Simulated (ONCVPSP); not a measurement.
# Pseudopotential generation for Zn: ONCV, PBEsol

Aim: build the potential from the settings below, then test how well it stands in for the atom: other configurations, scattering, ghost states and the plane-wave cutoff that it needs.

Program: ONCVPSP 4.0.1. Reference atom: PBEsol, scalar-relativistic, spherical and spin-unpolarised. All values are calculated.

**1. Starting point**

Typed settings, in words:

```json
{"element": "zinc (Zn, Z = 30)", "type": "optimised norm-conserving Vanderbilt (ONCV)", "frozen core": "[Ne]", "valence charge": "20", "reference configuration": "3s2 3p6 3d10 4s1 4p1", "partial waves": "3s+4s: rc 1.04 bohr, ncon 4, nbas 7, qcut 8.5 1/bohr, 2 projectors; 3p+4p: rc 1.32 bohr, ncon 3, nbas 6, qcut 10.7 1/bohr, 3 projectors, debl 1.4 Ha; 3d: rc 1.26 bohr, ncon 4, nbas 9, qcut 11.6 1/bohr, 2 projectors, debl 3.6 Ha", "local potential": "polynomial inside 0.86 bohr (lpopt 3, dvloc0 2 Ha)", "core correction": "Teter function, fcfact 5.5, rcfact 1.3"}
```

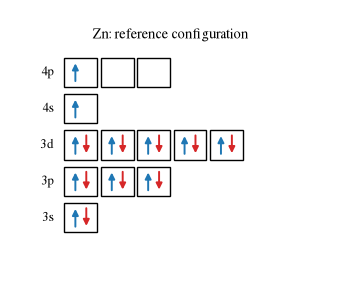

The outer shells as boxes. The arrows follow Hund's rule for the drawing; the calculation itself is spin-unpolarised.

An earlier all-electron run gives the scale for the radii.

All-electron outer shells of the reference configuration (PBEsol, scalar-relativistic, ld1.x):

```
shell  level (eV)  outermost node (bohr)  outermost maximum (bohr)
   2s    -1159.40                   0.07                      0.19
   2p    -1005.59                      –                      0.15
   3s     -131.16                   0.28                      0.59
   3p      -85.50                   0.25                      0.59
   3d      -12.36                      –                      0.57
   4s       -7.41                   0.85                      2.04
   4p       -2.09                   0.92                      2.89
```

**2. Generation**

Zn.dat

```
# ATOM AND REFERENCE CONFIGURATION
# atsym  z   nc   nv     iexc    psfile
  Zn 30.00    3    5  -116133      upf
#
#   n    l    f
    1    0    2.00
    2    0    2.00
    2    1    6.00
    3    0    2.00
    3    1    6.00
    3    2   10.00
    4    0    1.00
    4    1    1.00
#
# PSEUDOPOTENTIAL AND OPTIMIZATION
# lmax
    2
#
#   l,   rc,      ep,       ncon, nbas, qcut
    0    1.04    0.00    4    7    8.50
    1    1.32    0.00    3    6   10.70
    2    1.26    0.00    4    9   11.60
#
# LOCAL POTENTIAL
# lloc, lpopt,  rc(5),   dvloc0
    4    3    0.86    2.00
#
# VANDERBILT-KLEINMAN-BYLANDER PROJECTORs
# l, nproj, debl
    0    2    1.70
    1    3    1.40
    2    2    3.60
#
# MODEL CORE CHARGE
# icmod, fcfact, rcfact
    3    5.50    1.30
#
# LOG DERIVATIVE ANALYSIS
# epsh1, epsh2, depsh
   -6.00    5.00    0.04
#
# OUTPUT GRID
# rlmax, drl
    6.00    0.01
#
# TEST CONFIGURATIONS
# ncnf
    4
# nvcnf
#   n    l    f
    5
    3    0    2.00
    3    1    6.00
    3    2   10.00
    4    0    2.00
    4    1    0.00
#
    5
    3    0    2.00
    3    1    6.00
    3    2   10.00
    4    0    1.00
    4    1    0.00
#
    5
    3    0    2.00
    3    1    6.00
    3    2   10.00
    4    0    0.00
    4    1    0.00
#
    5
    3    0    2.00
    3    1    5.00
    3    2   10.00
    4    0    2.00
    4    1    0.00
#
```

Command:

```bash
oncvpsp.x < Zn.dat > Zn.out
```

Output in Zn.out (without the consistency checks and plot data):

```text
ONCVPSP  (Optimized Norm-Conservinng Vanderbilt PSeudopotential)
scalar-relativistic version 4.0.1

#   n    l    f        energy (Ha)
    1    0    2.00    -3.4983443E+02
    2    0    2.00    -4.2607015E+01
    2    1    6.00    -3.6954767E+01
    3    0    2.00    -4.8200176E+00
    3    1    6.00    -3.1420205E+00
    3    2   10.00    -4.5426704E-01
    4    0    1.00    -2.7236440E-01
    4    1    1.00    -7.6953471E-02

Reference configufation results
  iterations    35
  all-electron total energy (Ha)   -1.79441244D+03

Begin loop to  construct optimized pseudo wave functions
and semi-local pseudopoentials for all angular momenta

Calculating optimized projector #   1

 for l=   0

    Fraction of norm inside rc  0.909025
    Optimizing pswf for qcut=   8.48 a_B^-1,  ecut=  36.00 Ha
    Residual kinetic energy error=  1.41D-03 Ha

    Energy error per electron        Cutoff
         Ha          eV             Ha
         0.01000     0.27211       24.79
         0.00100     0.02721       40.20
         0.00010     0.00272      110.31
         0.00001     0.00027      156.42

Calculating optimized projector #   2

 for l=   0

    Fraction of norm inside rc  0.031189
    Optimizing pswf for qcut=   8.48 a_B^-1,  ecut=  36.00 Ha
    Residual kinetic energy error=  4.46D-04 Ha

    Energy error per electron        Cutoff
         Ha          eV             Ha
         0.01000     0.27211       10.49
         0.00100     0.02721       31.40
         0.00010     0.00272       64.50
         0.00001     0.00027      132.35

   Wellstate for l =  1  n =  5
     eigenvalue =   1.3230
     asymptotic potential =   1.8230
     half-point radius =  3.4813

Calculating optimized projector #   1

 for l=   1

    Fraction of norm inside rc  0.961656
    Optimizing pswf for qcut=  10.70 a_B^-1,  ecut=  57.24 Ha
    Residual kinetic energy error=  1.32D-06 Ha

    Energy error per electron        Cutoff
         Ha          eV             Ha
         0.01000     0.27211       33.62
         0.00100     0.02721       41.21
         0.00010     0.00272       47.20
         0.00001     0.00027       52.27

Calculating optimized projector #   2

 for l=   1

    Fraction of norm inside rc  0.019786
    Optimizing pswf for qcut=  10.70 a_B^-1,  ecut=  57.24 Ha
    Residual kinetic energy error=  9.94D-08 Ha

    Energy error per electron        Cutoff
         Ha          eV             Ha
         0.01000     0.27211       21.11
         0.00100     0.02721       31.50
         0.00010     0.00272       40.13
         0.00001     0.00027       46.98

Calculating optimized projector #   3

 for l=   1

    Fraction of norm inside rc  0.068799
    Optimizing pswf for qcut=  10.70 a_B^-1,  ecut=  57.24 Ha
    Residual kinetic energy error=  5.70D-07 Ha

    Energy error per electron        Cutoff
         Ha          eV             Ha
         0.01000     0.27211       27.48
         0.00100     0.02721       36.92
         0.00010     0.00272       44.98
         0.00001     0.00027       51.08

   Wellstate for l =  2  n =  5
     eigenvalue =   3.1457
     asymptotic potential =   3.6457
     half-point radius =  2.7129

Calculating optimized projector #   1

 for l=   2

    Fraction of norm inside rc  0.806396
    Optimizing pswf for qcut=  11.59 a_B^-1,  ecut=  67.16 Ha
    Residual kinetic energy error=  4.59D-05 Ha

    Energy error per electron        Cutoff
         Ha          eV             Ha
         0.01000     0.27211       50.25
         0.00100     0.02721       58.00
         0.00010     0.00272       64.56
         0.00001     0.00027      166.96

Calculating optimized projector #   2

 for l=   2

    Fraction of norm inside rc  0.094015
    Optimizing pswf for qcut=  11.59 a_B^-1,  ecut=  67.16 Ha
    Residual kinetic energy error=  1.75D-04 Ha

    Energy error per electron        Cutoff
         Ha          eV             Ha
         0.01000     0.27211       50.98
         0.00100     0.02721       60.65
         0.00010     0.00272       77.18
         0.00001     0.00027      224.47

Construct Vanderbilt / Kleinmman-Bylander projectors

B matrix Hermiticity error, ll=   0
   1   2    5.9470E-04

  Orthonormal projector coefficients  1.6900E+01  3.2757E+00

B matrix Hermiticity error, ll=   1
   1   2    2.1827E-04
   1   3   -5.3624E-04
   2   3    3.1771E-05

  Orthonormal projector coefficients -4.7749E+00 -1.9840E+00 -2.0140E-01

B matrix Hermiticity error, ll=   2
   1   2   -4.2092E-04

  Orthonormal projector coefficients -1.1160E+01 -3.3695E+00

Model core correction analysis
  based on d2Exc/dn_idn_j

d2excae - all-electron derivatives

   -4.318243D-02   -4.031921D-02   -3.016460D-02   -1.970689D-03
   -6.930159D-04
   -4.031935D-02   -3.893094D-02   -2.978504D-02   -2.384191D-03
   -7.990344D-04
   -3.016491D-02   -2.978523D-02   -2.778607D-02   -6.944150D-03
   -2.663347D-03
   -1.970583D-03   -2.383959D-03   -6.942375D-03   -3.628009D-02
   -2.633779D-02
   -6.930131D-04   -7.990047D-04   -2.662451D-03   -2.632791D-02
   -3.270859D-02

d2excps - pseudofunction derivatives with no core correction

   -5.376083D-02   -4.243004D-02   -3.083190D-02   -2.877187D-03
   -8.424176D-04
   -4.243144D-02   -4.035720D-02   -3.201135D-02   -2.567781D-03
   -8.688431D-04
   -3.083212D-02   -3.201149D-02   -2.908867D-02   -6.825617D-03
   -2.670891D-03
   -2.877753D-03   -2.567558D-03   -6.823841D-03   -3.633795D-02
   -2.634915D-02
   -8.424622D-04   -8.688162D-04   -2.669996D-03   -2.633927D-02
   -3.271001D-02

rms 2nd derivative error    2.342234E-03

rmatch, rhocmatch    0.3486   71.7601

Teter function model core charge with specified parameters

d2excps - pseudofunction derivatives with core correction

   -4.066143D-02   -3.817550D-02   -2.964134D-02   -2.017897D-03
   -7.186430D-04
   -3.817550D-02   -3.801785D-02   -3.116396D-02   -2.303306D-03
   -8.028227D-04
   -2.964143D-02   -3.116406D-02   -2.873906D-02   -6.754380D-03
   -2.647126D-03
   -2.017784D-03   -2.303071D-03   -6.752602D-03   -3.628137D-02
   -2.634145D-02
   -7.186373D-04   -8.027928D-04   -2.646231D-03   -2.633157D-02
   -3.270816D-02

rms 2nd derivative error    9.323270E-04

Pseudoatom total energy -220.358574

Diagnostic tests using Vanderbilt-Kleinman-Bylander pseudopotentials
  1 or more projectors used as specified by nproj input data

   l    rcore       rmatch      e in        delta e   norm test  slope test

   0   1.0416484   1.0732751  -4.8200176   0.0000140   1.0002036   1.0002009
   0   1.0416484   1.0732751  -0.2723644   0.0000128   1.0000944   1.0000728

   1   1.3232454   1.3634220  -3.1420205  -0.0002284   1.0003584   1.0003052
   1   1.3232454   1.3634220  -0.0769535  -0.0000172   0.9996679   1.0000178
   1   1.3232454   1.3634220   1.3230465  -0.0010212   1.0003063   1.0003063

   2   1.2614108   1.2997100  -0.4542670  -0.0000062   1.0001406   1.0001536
   2   1.2614108   1.2997100   3.1457330   0.0001019   1.0002314   1.0002314

 Testing for bound ghosts
   n   l    E NL Schr. Eq   E Basis Diag.   E Cutoff

   1   0       -4.820004       -4.819988    174.71
   2   0       -0.272352        0.024724    174.71

   2   1       -3.142249       -3.142237    128.12
   3   1       -0.076971        0.137356    128.12

   3   2       -0.454273       -0.451559    278.72

 Testing for highly-localized positive-energy ghosts
       l    <radius>/rc     E Basis Diag.   E Cutoff

Test configuration 0

   n   l     f        eae           eps        diff
   1   0  2.0000 -349.83442983
   2   0  2.0000  -42.60701493
   2   1  6.0000  -36.95476703
   3   0  2.0000   -4.82001764   -4.82000363    1.40D-05
   3   1  6.0000   -3.14202053   -3.14224891   -2.28D-04
   3   2 10.0000   -0.45426704   -0.45427326   -6.22D-06
   4   0  1.0000   -0.27236440   -0.27235159    1.28D-05
   4   1  1.0000   -0.07695347   -0.07697063   -1.72D-05

    Total energies and differences
      AE_ref= -1.79441244D+03  AE_tst= -1.79441244D+03  dif=  0.00D+00
      PS_ref= -2.20358574D+02  PS_tst= -2.20358574D+02  dif= -9.46D-12
      PSP excitation error=  9.46D-12

Test configuration 1

   n   l     f        eae           eps        diff
   1   0  2.0000 -349.75222059
   2   0  2.0000  -42.52918286
   2   1  6.0000  -36.87665973
   3   0  2.0000   -4.73783554   -4.73747627    3.59D-04
   3   1  6.0000   -3.05960177   -3.05977719   -1.75D-04
   3   2 10.0000   -0.37369768   -0.37349472    2.03D-04
   4   0  2.0000   -0.22043144   -0.22048512   -5.37D-05

    Total energies and differences
      AE_ref= -1.79441244D+03  AE_tst= -1.79460084D+03  dif= -1.88D-01
      PS_ref= -2.20358574D+02  PS_tst= -2.20546975D+02  dif= -1.88D-01
      PSP excitation error=  9.91D-06

Test configuration 2

   n   l     f        eae           eps        diff
   1   0  2.0000 -350.10909878
   2   0  2.0000  -42.87852933
   2   1  6.0000  -37.22663779
   3   0  2.0000   -5.09328912   -5.09323079    5.83D-05
   3   1  6.0000   -3.41559161   -3.41579134   -2.00D-04
   3   2 10.0000   -0.72736627   -0.72754196   -1.76D-04
   4   0  1.0000   -0.51395943   -0.51391347    4.60D-05

    Total energies and differences
      AE_ref= -1.79441244D+03  AE_tst= -1.79423701D+03  dif=  1.75D-01
      PS_ref= -2.20358574D+02  PS_tst= -2.20183097D+02  dif=  1.75D-01
      PSP excitation error= -4.09D-05

Test configuration 3

   n   l     f        eae           eps        diff
   1   0  2.0000 -350.52298413
   2   0  2.0000  -43.28058947
   2   1  6.0000  -37.62968109
   3   0  2.0000   -5.50350710   -5.50414304   -6.36D-04
   3   1  6.0000   -3.82627288   -3.82664483   -3.72D-04
   3   2 10.0000   -1.13319042   -1.13398849   -7.98D-04

    Total energies and differences
      AE_ref= -1.79441244D+03  AE_tst= -1.79356270D+03  dif=  8.50D-01
      PS_ref= -2.20358574D+02  PS_tst= -2.19508866D+02  dif=  8.50D-01
      PSP excitation error=  4.14D-05

Test configuration 4

   n   l     f        eae           eps        diff
   1   0  2.0000 -350.60037125
   2   0  2.0000  -43.25327713
   2   1  6.0000  -37.61448668
   3   0  2.0000   -5.40525748   -5.41648332   -1.12D-02
   3   1  5.0000   -3.72047819   -3.72478772   -4.31D-03
   3   2 10.0000   -0.99694344   -0.99656813    3.75D-04
   4   0  2.0000   -0.58861045   -0.58889901   -2.89D-04

    Total energies and differences
      AE_ref= -1.79441244D+03  AE_tst= -1.79122390D+03  dif=  3.19D+00
      PS_ref= -2.20358574D+02  PS_tst= -2.17166611D+02  dif=  3.19D+00
      PSP excitation error= -3.42D-03
```

Wall time 5.5 s (1 thread, shared host).

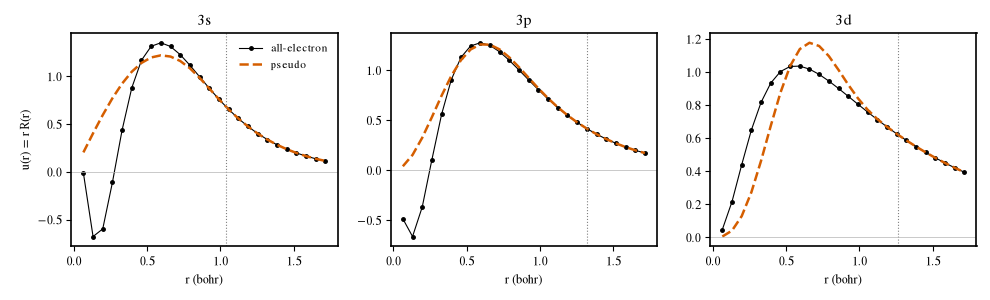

All-electron and pseudo partial waves (3s, 3p, 3d), with the matching radii dotted. The curves join 26 sampled radii, too few to resolve the innermost nodes.

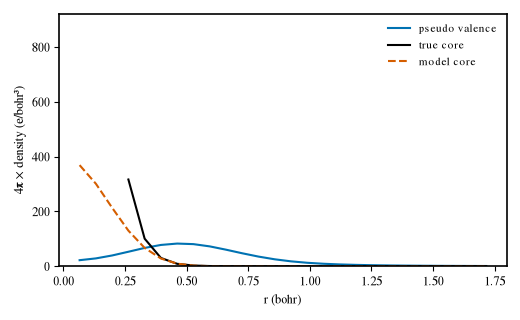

Valence density, true core and model core. The true core is left out near the nucleus, where the program caps it.

**3. Transferability, from the output's test configurations**

Energies count from the reference configuration 3s2 3p6 3d10 4s1 4p1; the error is all-electron less pseudo.

| valence configuration | charge | ΔE all-electron (eV) | error AE − PS (meV) |
| --- | --- | --- | --- |
| 3s2 3p6 3d10 4s2 4p0 | 0 | -5.126 | +0.3 |
| 3s2 3p6 3d10 4s1 4p0 | +1 | 4.774 | -1.1 |
| 3s2 3p6 3d10 4s0 4p0 | +2 | 23.123 | +1.1 |
| 3s2 3p5 3d10 4s2 4p0 | +1 | 86.765 | -93 |

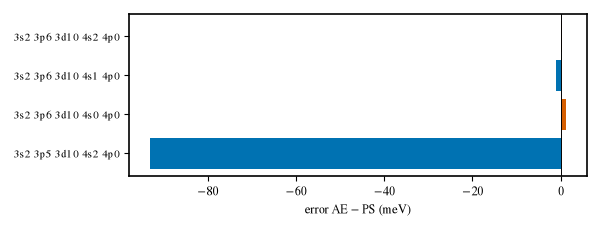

Error of the potential in each test configuration.

**4. Logarithmic derivatives**

Taken from the files of the generation run. The phase is arctan(r·R′/R) of the radial function R, unwrapped, with energies in Ha. A pole is an energy at which the radial function vanishes at the test radius. The pseudo phase is shifted by a multiple of π to meet the all-electron one at the reference energy. Levels narrower than the energy grid can be missing from the poles. The last column is the largest difference on the grid between −0.5 and +0.5 Ha.

```tsv
channel	radius (bohr)	reference (Ha)	poles AE	poles PS	window around the reference with phases within 0.05 rad (Ha)	largest difference near zero (rad)
s	1.05	-0.27	-3.43	-3.43	the whole range	0.000
p	1.34	-0.08	-2.74	-2.74	the whole range	0.000
d	1.28	-0.45	0.33	0.33	the whole range	0.000
```

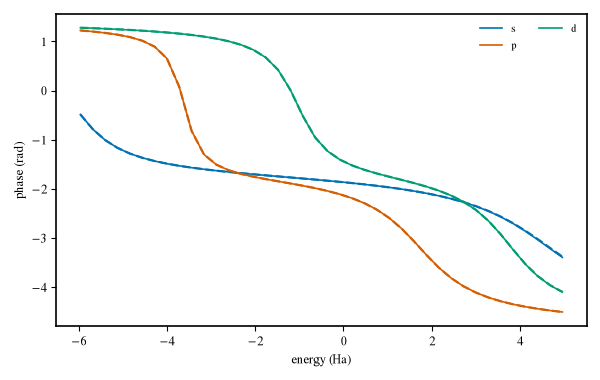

Phases by channel: all-electron solid, pseudo dashed.

**5. Convergence and ghost test**

From the same output: the cutoffs (Ha) at which the residual kinetic energy of the hardest occupied pseudo-wave falls to 1 and 0.1 mHa per electron are 58 Ha and 110 Ha.

The program's own ghost test: no bound ghost flagged; no localised positive-energy state flagged.

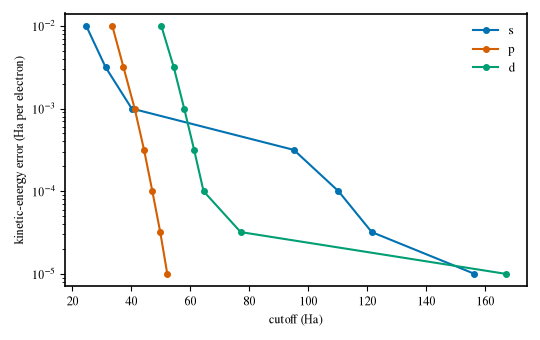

Convergence profile of the first projector's wave in each channel.

**6. Results**

| quantity | value |
| --- | --- |
| cutoffs for 1 and 0.1 mHa per electron, occupied waves | 58 Ha and 110 Ha |
| bound ghosts | none found |
| GHOST(+) flags | none at low energy |
| largest test error (AE − PS) | -93 meV, for 3s2 3p5 3d10 4s2 4p0 |
| largest phase difference near zero energy, channels read | 0.000 rad |
| rms error of d²Exc/dn², without and with the model core | 2.34 and 0.93 mHa |

The worst unpolarised test, 3s2 3p5 3d10 4s2 4p0, is off by 93 meV on 86.8 eV; by total energies transferability rates as fair. That test lies far up in energy; among those under 40 eV, nearer to bonding, the largest error is 1.1 meV. By its cutoff, 58 Ha for the looser tolerance, it is hard. At the looser tolerance the 3d wave is the slowest; 3p needs 41 Ha. No bound ghost shows below the valence levels. Near zero energy the phases of the channels with partial waves agree within 0.001 rad. All of this concerns the isolated atom, not yet a solid.
